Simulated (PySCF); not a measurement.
**C₄H₃O₃S₂−: NMR shifts and electronic excitations in gas and solvents**

Aim: compute the NMR shifts and electronic excitations of C₄H₃O₃S₂− (`O=S(=O)([O-])c1cccs1`), and see what a dielectric continuum does where one was used.

The runs use PySCF 2.14.0, with density-fitted response routines of our own; the level of theory stands in each step. All values are computed, except where a source is named. Atoms are numbered from 0 throughout.

### Step 1. The starting structure

12 atoms, charge -1, multiplicity 1; geometry from: GFN2-xTB.

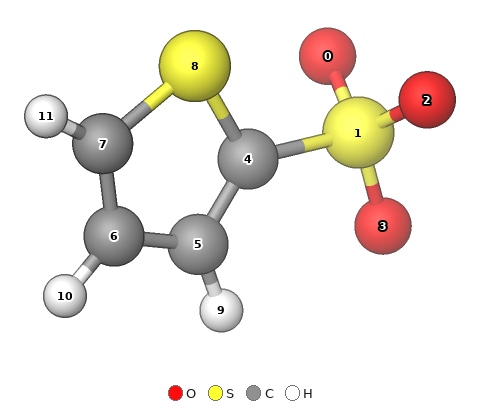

The starting geometry (oxygen red, sulfur yellow, carbon grey, hydrogen white), atoms numbered.

### Step 2. Geometry optimisation at PBE0-D3(BJ)/def2-SVP

Job settings and geometry (Å):

```
{"job": {"xc": "PBE0", "basis": "def2-SVP", "d3": "d3bj", "grid": 1, "kind": "geom"}, "charge": -1, "multiplicity": 1}
O      2.460289     1.626560     0.029009
S      2.190735     0.206427     0.214294
O      2.492890    -0.298507     1.547531
O      2.644593    -0.646428    -0.876045
C      0.391414     0.102430     0.119378
C     -0.390521    -0.591848    -0.741497
C     -1.774690    -0.419590    -0.495109
C     -2.007235     0.409168     0.556107
S     -0.530248     0.985719     1.253017
H      0.026804    -1.202134    -1.521552
H     -2.552186    -0.891024    -1.074034
H     -2.950647     0.718543     0.962873
```

Log:

```text
step   0  E = -1175.06117834  max force = 0.020145
step   1  E = -1175.06384903  max force = 0.004701
step   2  E = -1175.06400491  max force = 0.002833
step   3  E = -1175.06398991  max force = 0.003088
step   4  E = -1175.06408139  max force = 0.000834
step   5  E = -1175.06408501  max force = 0.001172
step   6  E = -1175.06409919  max force = 0.000279
optimisation converged
```

Wall time 72 s (1 thread, shared host).

The steps of the relaxation:

| step | energy from step 0 (eV) | largest force component (eV/Å) |
| --- | --- | --- |
| 0 | 0.0000 | 1.0359 |
| 1 | -0.0727 | 0.2417 |
| 2 | -0.0769 | 0.1457 |
| 3 | -0.0765 | 0.1588 |
| 4 | -0.0790 | 0.0429 |
| 5 | -0.0791 | 0.0603 |
| 6 | -0.0795 | 0.0143 |

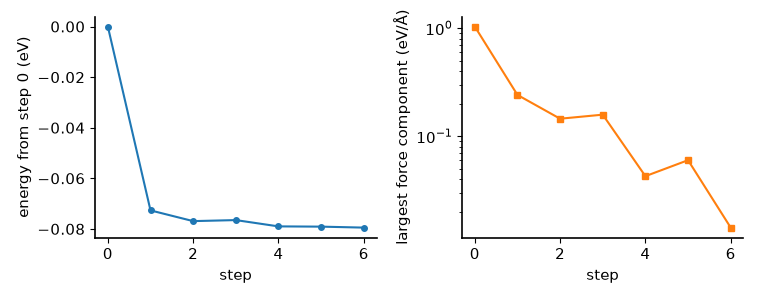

Energy and largest force along the relaxation.

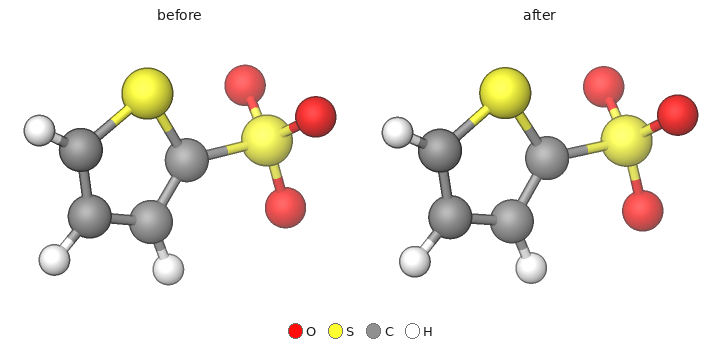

Before and after, at one scale.

Distances of close pairs at the start and the end, largest changes first:

| bond | before (Å) | after (Å) | change (Å) |
| --- | --- | --- | --- |
| S1–O3 | 1.457 | 1.475 | +0.019 |
| C7–H11 | 1.073 | 1.090 | +0.017 |
| C4–C5 | 1.354 | 1.371 | +0.016 |
| C4–S8 | 1.707 | 1.723 | +0.016 |
| O0–S1 | 1.457 | 1.473 | +0.016 |
| C5–H9 | 1.075 | 1.090 | +0.015 |
| S1–O2 | 1.457 | 1.473 | +0.015 |
| C6–H10 | 1.078 | 1.093 | +0.015 |

The end geometry stands in the next job.

| at the end point | value |
| --- | --- |
| point group (found at 0.08 Å tolerance) | Cs |
| rotational constants (GHz, main isotopes) | 2.645, 0.932, 0.796 |

### Step 3. NMR shieldings: PBE0/pcSseg-1 in acetone

Job settings and geometry (Å):

```
{"job": {"kind": "nmr", "xc": "PBE0", "basis": "pcSseg-1", "solvent": "acetone", "pop": true}, "charge": -1, "multiplicity": 1}
O      2.474205     1.569561    -0.137438
S      2.204201     0.140434     0.095190
O      2.564952    -0.335650     1.441197
O      2.588097    -0.758760    -1.009623
C      0.394837     0.043166     0.067919
C     -0.374557    -0.670053    -0.814034
C     -1.771848    -0.519331    -0.580852
C     -2.039847     0.308825     0.479920
S     -0.588228     0.904482     1.191090
H      0.092677    -1.270070    -1.595239
H     -2.550672    -1.003425    -1.174982
H     -3.012898     0.597961     0.877496
```

With the program's defaults for keys left out, this is: GIAO PBE0/pcSseg-1 NMR shielding, non-relativistic, IEF-PCM acetone.

Log:

```text
coarse grid: 12712 points
cycle   1  E = -1175.2306946003  dE =  2.196e+00  |g| = 1.306e+00  |ddm| = 3.998e+00
cycle   2  E = -1174.7412429737  dE =  4.895e-01  |g| = 2.107e+00  |ddm| = 2.897e+00
cycle   3  E = -1175.5200715299  dE = -7.788e-01  |g| = 1.926e-01  |ddm| = 2.009e+00
cycle   4  E = -1175.5275908078  dE = -7.519e-03  |g| = 9.427e-02  |ddm| = 2.715e-01
cycle   5  E = -1175.5297569192  dE = -2.166e-03  |g| = 2.370e-02  |ddm| = 9.281e-02
cycle   6  E = -1175.5298838601  dE = -1.269e-04  |g| = 5.889e-03  |ddm| = 2.277e-02
cycle   7  E = -1175.5298919179  dE = -8.058e-06  |g| = 1.780e-03  |ddm| = 6.719e-03
final grid: 118064 points
cycle   8  E = -1175.6194036812  dE = -1.279e-05  |g| = 1.321e-02  |ddm| = 3.108e-02
cycle   9  E = -1175.6193641905  dE =  3.949e-05  |g| = 1.878e-02  |ddm| = 2.944e-02
cycle  10  E = -1175.6194402755  dE = -7.608e-05  |g| = 1.716e-03  |ddm| = 1.789e-02
cycle  11  E = -1175.6194408258  dE = -5.503e-07  |g| = 4.415e-04  |ddm| = 1.756e-03
cycle  12  E = -1175.6194408707  dE = -4.489e-08  |g| = 1.317e-04  |ddm| = 4.716e-04
cycle  13  E = -1175.6194408746  dE = -3.940e-09  |g| = 3.579e-05  |ddm| = 1.237e-04
cycle  14  E = -1175.6194408749  dE = -2.649e-10  |g| = 1.212e-05  |ddm| = 3.982e-05
converged SCF energy = -1175.6194408749

GIAO shielding tensors (ppm)
atom      isotropic    diamagn.    paramagn.     s11        s22        s33       span
  0 O       86.906     401.799    -314.894     52.949     75.897    131.871     78.923
  1 S      183.737    1048.227    -864.490     35.443    252.458    263.311    227.867
  2 O       89.731     401.640    -311.909     54.844     76.896    137.452     82.608
  3 O      106.807     403.973    -297.166     57.871     85.021    177.530    119.659
  4 C       18.825     273.854    -255.028    -46.585      3.500     99.562    146.147
  5 C       53.450     251.767    -198.317    -20.845     36.318    144.876    165.721
  6 C       54.492     254.756    -200.265    -28.939     41.602    150.813    179.752
  7 C       48.404     262.348    -213.944    -46.373     54.501    137.084    183.457
  8 S      285.085    1058.584    -773.499    172.623    278.708    403.924    231.301
  9 H       23.778      33.357      -9.579     20.071     23.670     27.592      7.521
 10 H       24.111      30.425      -6.314     20.853     24.077     27.404      6.551
 11 H       23.772      30.674      -6.902     20.708     24.119     26.489      5.781
```

Run time: 29 s. Hardware: 1 thread, shared host.

The references, computed at this level on geometries of the same kind, shield at (ppm): ¹H TMS 31.24, ¹³C TMS 185.4, ¹⁷O H2O 342.8, ³³S CS2 495. Their shielding less the atom's gives the shift. The references are single molecules in the same continuum, so shifts against H2O, NH3, PH3, H3PO4 or CFCl3 are not on the usual liquid scales and can be off by tens of ppm. Atoms listed in one row are averaged.

| atoms | environment | σ (ppm) | δ (ppm) |
| --- | --- | --- | --- |
| C4 | aromatic carbon bearing sulfur | 18.8 | 166.6 |
| C7 | aromatic CH next to the ring sulfur | 48.4 | 137.0 |
| C5 | aromatic CH | 53.4 | 132.0 |
| C6 | aromatic CH | 54.5 | 130.9 |
| H11 | hydrogen on an aromatic CH next to the ring sulfur | 23.77 | 7.47 |
| H9 | hydrogen on an aromatic CH | 23.78 | 7.46 |
| H10 | hydrogen on an aromatic CH | 24.11 | 7.13 |
| O0, O2, O3 | oxygen of an anionic S–O group | 94.5 | 248.3 |
| S1 | sulfonyl sulfur | 184 | 312 |
| S8 | aromatic ring sulfur | 285 | 210 |

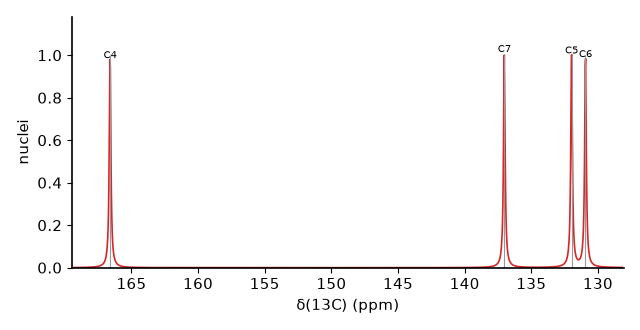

¹³C lines at the computed shifts, without couplings. Lines are broadened to a width of 0.14 ppm (Lorentzian).

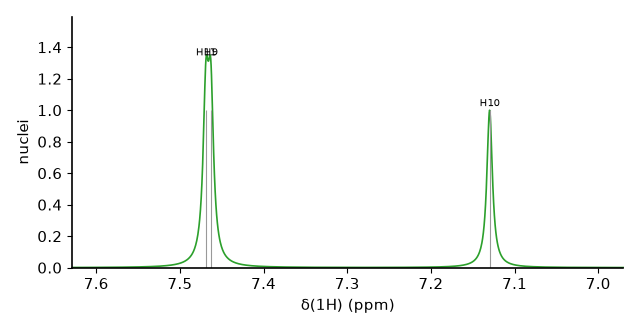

¹H lines at the computed shifts, without couplings. Lines are broadened to a width of 0.01 ppm (Lorentzian).

Charges from the same density, by scheme (e):

| atoms | Mulliken | IAO | Hirshfeld | ESP fit |
| --- | --- | --- | --- | --- |
| O0, O2, O3 | -0.66 | -0.97 | -0.44 | -0.66 |
| S1 | 1.30 | 2.19 | 0.41 | 1.14 |
| C4 | -0.63 | -0.44 | -0.09 | -0.23 |
| C5 | -0.01 | -0.19 | -0.09 | -0.04 |
| C6 | -0.08 | -0.19 | -0.08 | -0.31 |
| C7 | -0.29 | -0.32 | -0.09 | -0.22 |
| S8 | 0.29 | 0.34 | 0.08 | 0.05 |

Mulliken charges:

| atom | value (e) |
| --- | --- |
| O0 | -0.66 |
| S1 | 1.30 |
| O2 | -0.66 |
| O3 | -0.65 |
| C4 | -0.63 |
| C5 | -0.01 |
| C6 | -0.08 |
| C7 | -0.29 |
| S8 | 0.29 |
| H9 | 0.10 |
| H10 | 0.12 |
| H11 | 0.16 |

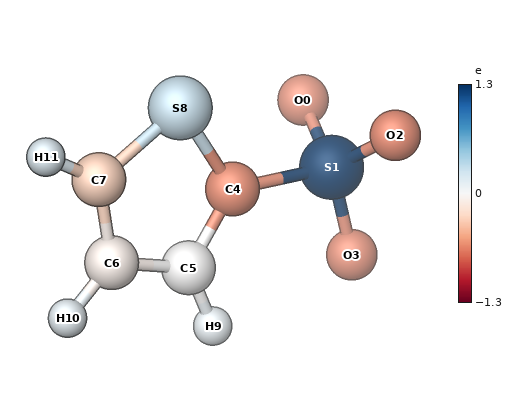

Mulliken charges, as colours on the atoms.

Mayer bond orders: O0–S1 1.65, S1–O2 1.65, S1–O3 1.64, S1–C4 0.83, C4–C5 1.53, C5–C6 1.25, C6–C7 1.57, C7–S8 1.16, S8–C4 1.12.

Ring of atoms C4, C5, C6, C7, S8: NICS(0) -12.7, NICS(1) -11.3, NICS(1)zz -25.9 ppm (means of both faces).

### Step 4. Nuclear shieldings: PBE0/pcSseg-1 in dimethylsulfoxide

The job, as its differences from that of step 3:

```diff
@@ -1,2 +1,2 @@
-{"job": {"kind": "nmr", "xc": "PBE0", "basis": "pcSseg-1", "solvent": "acetone", "pop": true}, "charge": -1, "multiplicity": 1}
+{"job": {"kind": "nmr", "xc": "PBE0", "basis": "pcSseg-1", "solvent": "dimethylsulfoxide", "pop": false}, "charge": -1, "multiplicity": 1}
 O      2.474205     1.569561    -0.137438
```

Method: GIAO PBE0/pcSseg-1 NMR shielding, non-relativistic, IEF-PCM dimethylsulfoxide.

Log:

```text
coarse grid: 12712 points
cycle   1  E = -1175.2341768832  dE =  2.192e+00  |g| = 1.305e+00  |ddm| = 3.998e+00
cycle   2  E = -1174.7469958007  dE =  4.872e-01  |g| = 2.103e+00  |ddm| = 2.886e+00
cycle   3  E = -1175.5233763980  dE = -7.764e-01  |g| = 1.909e-01  |ddm| = 1.999e+00
cycle   4  E = -1175.5307632864  dE = -7.387e-03  |g| = 9.352e-02  |ddm| = 2.682e-01
cycle   5  E = -1175.5328950257  dE = -2.132e-03  |g| = 2.334e-02  |ddm| = 9.171e-02
cycle   6  E = -1175.5330179950  dE = -1.230e-04  |g| = 5.781e-03  |ddm| = 2.243e-02
cycle   7  E = -1175.5330257388  dE = -7.744e-06  |g| = 1.757e-03  |ddm| = 6.589e-03
final grid: 118064 points
cycle   8  E = -1175.6225347752  dE = -1.285e-05  |g| = 1.319e-02  |ddm| = 3.111e-02
cycle   9  E = -1175.6224958308  dE =  3.894e-05  |g| = 1.871e-02  |ddm| = 2.931e-02
cycle  10  E = -1175.6225712806  dE = -7.545e-05  |g| = 1.707e-03  |ddm| = 1.776e-02
cycle  11  E = -1175.6225718252  dE = -5.446e-07  |g| = 4.365e-04  |ddm| = 1.741e-03
cycle  12  E = -1175.6225718691  dE = -4.390e-08  |g| = 1.308e-04  |ddm| = 4.664e-04
cycle  13  E = -1175.6225718730  dE = -3.894e-09  |g| = 3.555e-05  |ddm| = 1.227e-04
cycle  14  E = -1175.6225718733  dE = -2.656e-10  |g| = 1.197e-05  |ddm| = 3.935e-05
converged SCF energy = -1175.6225718733

GIAO shielding tensors (ppm)
atom      isotropic    diamagn.    paramagn.     s11        s22        s33       span
  0 O       87.566     401.852    -314.287     53.813     76.209    132.674     78.861
  1 S      183.652    1048.253    -864.600     35.735    252.381    262.841    227.106
  2 O       90.347     401.689    -311.342     55.672     77.183    138.186     82.514
  3 O      107.161     404.004    -296.843     58.598     85.152    177.731    119.133
  4 C       19.243     273.951    -254.708    -46.039      4.311     99.459    145.498
  5 C       53.266     251.771    -198.505    -21.070     35.978    144.891    165.961
  6 C       54.281     254.697    -200.416    -29.151     41.141    150.853    180.004
  7 C       47.970     262.294    -214.324    -46.784     53.707    136.987    183.770
  8 S      285.439    1058.578    -773.139    173.435    279.346    403.536    230.101
  9 H       23.767      33.343      -9.576     20.062     23.638     27.600      7.538
 10 H       24.074      30.374      -6.300     20.797     24.055     27.370      6.573
 11 H       23.722      30.612      -6.889     20.641     24.070     26.455      5.814
```

Wall time 25 s (1 thread, shared host).

In short: δ C4 166.2, C7 137.5, C5 132.2, C6 131.2, H11 7.52, H9 7.47 ppm.

[end of part 1 of 2]
